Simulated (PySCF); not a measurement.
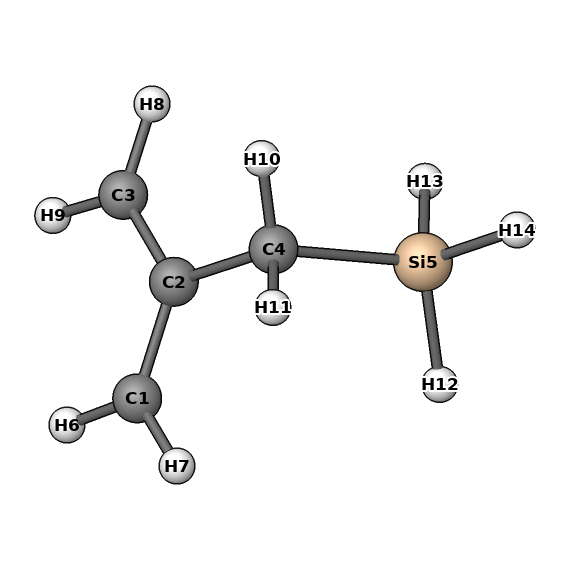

The questions are on Mulliken spin populations. The species is neutral and a spin doublet. Computed geometry: GFN2-xTB optimisation. No frequency run is at hand to confirm it as a minimum. Level of theory: UKS B3LYP, pcH-1 on C H Si, non-relativistic (PySCF 2.14.0).

Give the Mulliken spin populations atom by atom.

| atom | value (e) |
| --- | --- |
| C1 | 0.69 |
| C2 | −0.26 |
| C3 | 0.69 |
| C4 | 0.01 |
| Si5 | −0.01 |
| H6 | −0.03 |
| H7 | −0.03 |
| H8 | −0.03 |
| H9 | −0.03 |
| H10 | 0.00 |
| H11 | 0.00 |
| H12 | 0.00 |
| H13 | 0.00 |
| H14 | 0.00 |

Mulliken values depend strongly on the basis set. The geometry is semi-empirical. Around Si such bond lengths and angles can be off by a tenth of an ångström or more and by several degrees, and values that hang on the shape move with them.

Run time: the PySCF run behind this (14 atoms in its input) took 31 s (wall time) on one thread of AMD EPYC 7B13, with a peak memory of 0.86 GiB. The host was shared with other jobs, which can slow a run.
